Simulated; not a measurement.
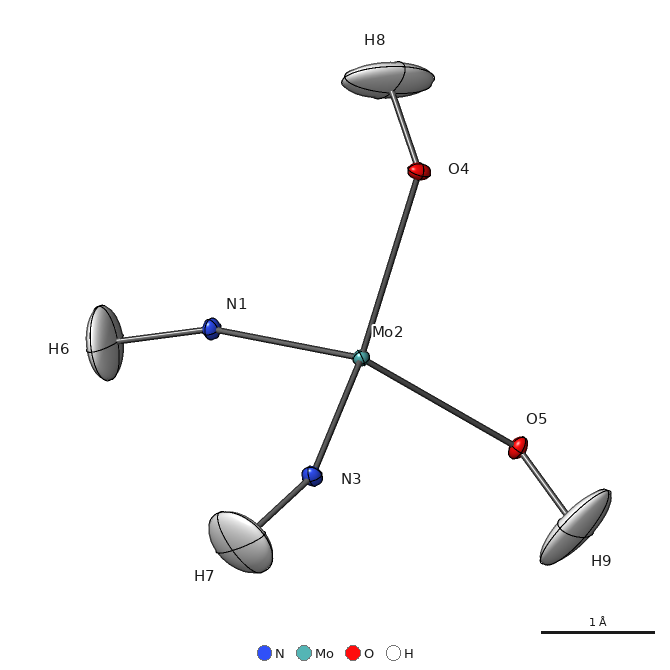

Displacement ellipsoids at the 50 % level, from the internal vibrations of the free molecule (harmonic, no overall translation or rotation; no half-axis is drawn under 0.075 Å). Charge 0, singlet. Vibrations computed with RKS PBE0-D4/def2-TZVP, core potentials on Mo. Temperature: 298 K.

Which atom moves most?

H8, H9, with U_eq = 0.0428 Å².

Does H9 move more along its bond or across it?

Across it: the root-mean-square amplitude is 0.084 Å along the bond and up to 0.299 Å across, since bending and torsion are softer than stretching.

Give the displacement parameters, one line for each set of equivalent atoms.

```
  atom  U_eq (Å²)   rms amplitudes (Å)
N1, N3     0.0031  0.038, 0.060, 0.064
   Mo2    0.00030  0.016, 0.017, 0.018
O4, O5     0.0034  0.042, 0.057, 0.072
H6, H7     0.0363  0.078, 0.215, 0.238
H8, H9     0.0428  0.081, 0.181, 0.298
```

Run time: a run of the PBE0-D4/def2-TZVP vibrational analysis behind this (9 atoms in its input) took 1.9 min of wall time on 4 threads of Arm Neoverse V1. The host was shared with other jobs. The program was a development build.
